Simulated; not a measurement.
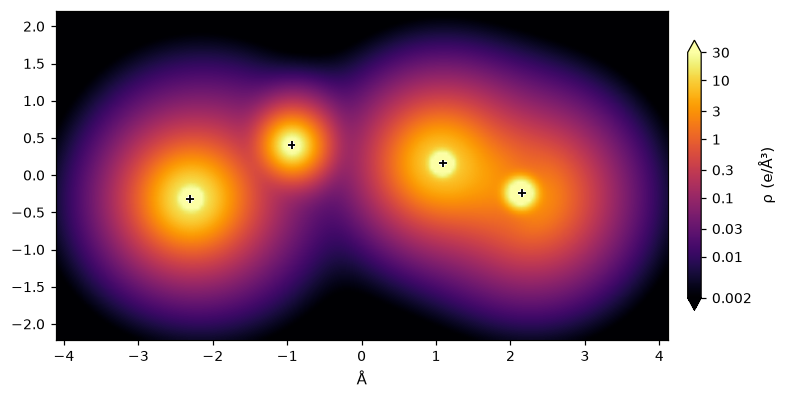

The total electron density on a plane through atoms (crosses mark nuclei in the plane).

Theory: isolated molecule in a Gaussian basis; Kohn-Sham density functional theory, functional PBE0.

Candidates:
A. FH2NOSi
B. CFLiO
C. C2P2

> Which candidate gave the map?

Candidate B: CFLiO on the molecular plane, which holds C, F, Li and O. C–O (1.13 Å): ρ at the midpoint is about 4.2 e/Å³. Li–F (1.54 Å): ρ is about 0.95 e/Å³ halfway.

Timing: 3 timed runs behind this (inputs of 4 to 6 atoms) took 2.4 to 6 s of wall time each, on one thread of Arm Neoverse V1 or Arm Neoverse V2. The hosts were shared with other jobs. The program was a development build.
